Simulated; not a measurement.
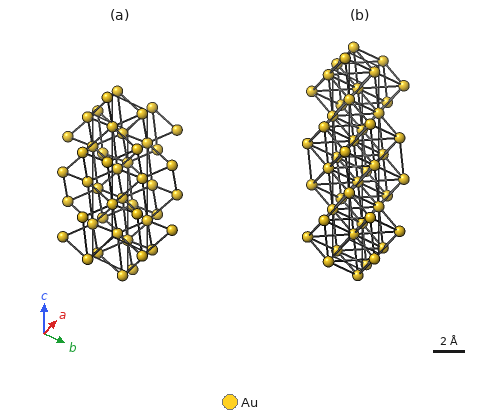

The structure of a crystal of Au (built on the grey arsenic (A7)_166 type) (coarse preliminary run) before (left) and after (right) a relaxation, at one scale.

Style: ball-and-stick. Shown: the conventional cell (3 times the calculation's cell), from a free direction. Lengths and directions refer to the drawn axes.

Case: grey arsenic (A7) type (R-3m, No. 166).

Level of theory: DFT r2SCAN, scalar-relativistic, plane waves, PAW. (plane-wave cutoff 500 eV; k-point mesh 6 × 6 × 6; occupations gaussian; smearing width 0.1 eV; no spin polarisation; cell and atoms relaxed; force threshold 0.04 eV/Å; at most 70 steps)

Q: Summarise the run.

A: The largest moves relative to the cell, 0.30 Å, are those of Au atoms. Cell: a = b 3.615 → 3.050 Å (−15.6 %), c 10.055 → 13.214 Å (+31.4 %). Volume −6.5 %. Some distances before and after: Au–Au 3.615 → 3.050 Å, Au–Au 2.420 → 2.820 Å, Au–Au 2.980 → 2.820 Å. Among the angles between lasting bonds that change: Au–Au–Au 96.7° → 65.5°, Au–Au–Au 93.4° → 114.5°, Au–Au–Au 164.8° → 180.0°. The space group stays R-3m (No. 166). The energy falls by 796 meV per atom in 12 accepted moves (15 points after the start). Largest force component: 5.5 eV/Å at the start, 0.0001 eV/Å at the end. The pressure goes from 27.22 to 0.02 GPa. The line search rejected the trial step at point 9 of the run. The SCF was repeated twice at an unchanged geometry on a basis and grid sized afresh for the cell, which shifted the energy by 7.6 meV per atom at most.

Time and hardware: the r2SCAN cell relaxation behind this (2 atoms in its input) took 50 s on one thread (processor not recorded). The program was a development build.
